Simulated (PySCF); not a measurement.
**BiC (charge −1): density, localisation and related maps**

```xyz
2

Bi    0.0000    0.0000   -0.1090
C     0.0000    0.0000    1.8980
```

Core potentials replace the inner electrons of Bi.

All numbers below come from PBE0/def2-SVPD, non-relativistic Hamiltonian with scalar-relativistic core potentials where named, at a bond length of 2.007 Å in PySCF.

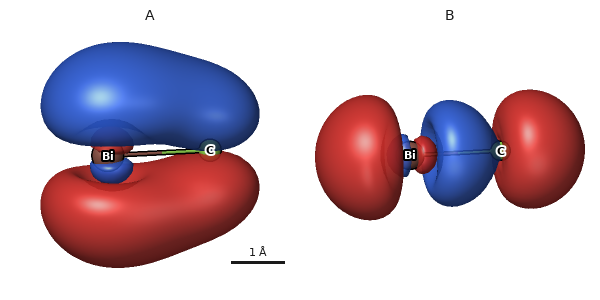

Figure 1. Two frontier orbitals, each drawn at the value that holds 80 % of its norm (red and blue are the two phases), in no order; of a degenerate pair one member is drawn.

**Name the orbitals and rank them from lowest to highest energy.**

Orbital B: σ, occupied, −0.63 eV; shared between the atoms (Bi 40 %, C 60 %).
Orbital A: π, occupied, −0.59 eV; bonding, with no node between the atoms.

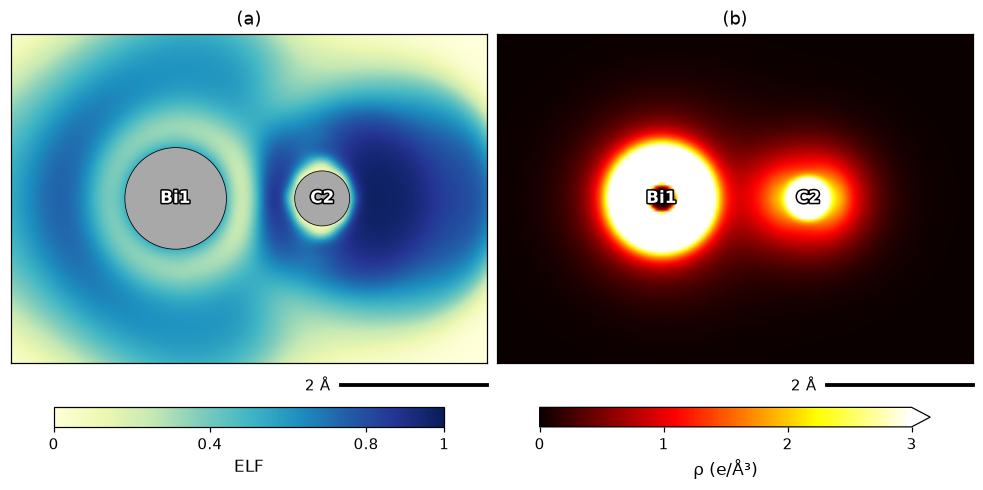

Figure 2. (a) ELF; (b) electron density on a plane that holds the molecular axis. Grey discs cover the atomic cores in the ELF map.

**What does the map show?**

- The plane passes through Bi and C nuclei.
- C–Bi (2.01 Å): the density is about 1 e/Å³ at the midpoint; the ELF peaks at about 0.85 in the valence shell of C, 0.6 Å from its nucleus, and drops to about 0.25 between the two atoms.
- The ELF also peaks beside C2, away from the bonds: lone-pair regions.
